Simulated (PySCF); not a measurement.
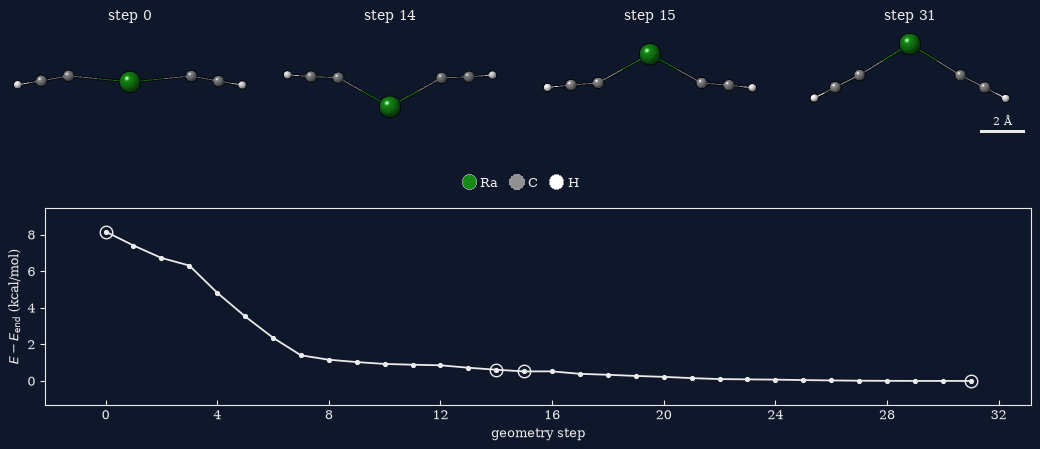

Frames of a relaxation of C₄H₂Ra, marked on the history of the run. Style: ball-and-stick. Shown face on.

The start is a saddle point found before, displaced along its imaginary mode.

Computed with PySCF, RKS TPSS, Ra CRENBL with ECP78, C def2-SVP, H def2-SVP; non-relativistic Hamiltonian with scalar-relativistic core potentials; density fitting. Settings: symmetry kept (C2v).

> Describe the path.

The energy falls by 8.17 kcal/mol in 31 geometry steps. Largest force component: 1.6 eV/Å at the start, 0.012 eV/Å at the end. The Ra atom moves most after the best rigid fit: 1.74 Å. Largest moves by element: Ra 1.74 Å, H 0.97 Å, C 0.70 Å. Near-neighbour distances that change, for instance: C–Ra 2.819 → 2.712 Å, C–C 1.266 → 1.243 Å, C–H 1.094 → 1.080 Å. Among the angles between lasting bonds that change: C–Ra–C 168.7° → 116.3°, Ra–C–C 163.8° → 174.8°. From step 0 to 14: the Ra atom moves most (1.13 Å), energy −7.55 kcal/mol. From step 14 to 15: H atoms move most (0.04 Å), energy −0.09 kcal/mol. From step 15 to 31: H atoms move most (0.58 Å), energy −0.52 kcal/mol.

| step | E − E(0), kcal/mol | largest force component, eV/Å |
| --- | --- | --- |
| 0 | 0.00 | 1.5532 |
| 1 | -0.76 | 1.5019 |
| 2 | -1.44 | 0.1845 |
| 3 | -1.85 | 0.3786 |
| 4 | -3.34 | 1.1570 |
| 5 | -4.64 | 1.5780 |
| 6 | -5.80 | 1.0093 |
| 7 | -6.76 | 0.0897 |
| 8 | -7.01 | 0.2352 |
| 9 | -7.13 | 0.1843 |
| 10 | -7.24 | 0.4644 |
| 11 | -7.28 | 0.2582 |
| 12 | -7.31 | 0.2756 |
| 13 | -7.44 | 0.7520 |
| 14 | -7.55 | 0.1102 |
| 16 | -7.64 | 0.7619 |
| 17 | -7.78 | 0.1044 |
| 18 | -7.83 | 0.0805 |
| 19 | -7.89 | 0.1536 |
| 20 | -7.94 | 0.2470 |
| 21 | -8.01 | 0.2174 |
| 22 | -8.06 | 0.0735 |
| 23 | -8.08 | 0.1205 |
| 24 | -8.10 | 0.1569 |
| 25 | -8.12 | 0.1187 |
| 27 | -8.15 | 0.0501 |
| 28 | -8.16 | 0.0422 |
| 29 | -8.16 | 0.0537 |
| 30 | -8.17 | 0.0320 |
| 31 | -8.17 | 0.0121 |

The PySCF run behind this (7 atoms in its input) took 2.3 min (wall time) on 2 threads of Arm Neoverse V1. The host was shared with other jobs, which can slow a run.
